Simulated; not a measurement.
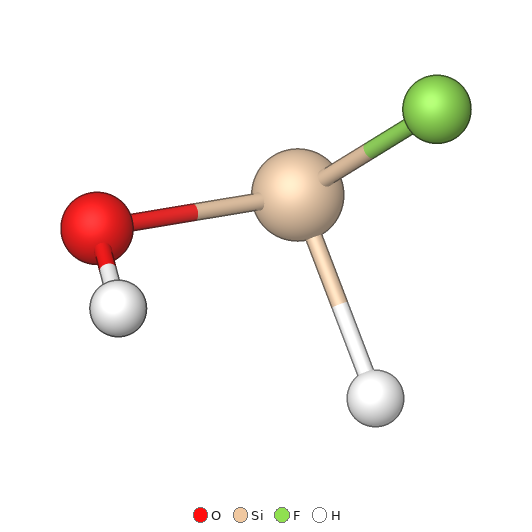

Charge −1, singlet. The computed structure is the end point of a PBE0-D4/def2-TZVPD optimisation. No frequency run is at hand to confirm it as a minimum. Level of theory: RHF-CCSD(T), frozen core/def2-TZVPPD.

Estimate the T1 diagnostic.

0.015.

A run of the CCSD(T)/def2-TZVPPD calculation behind this (5 atoms in its input) took 22 s of wall time on 2 threads of Intel Xeon Platinum 8259CL. The host was shared, so the time is rough. The program was a development build.
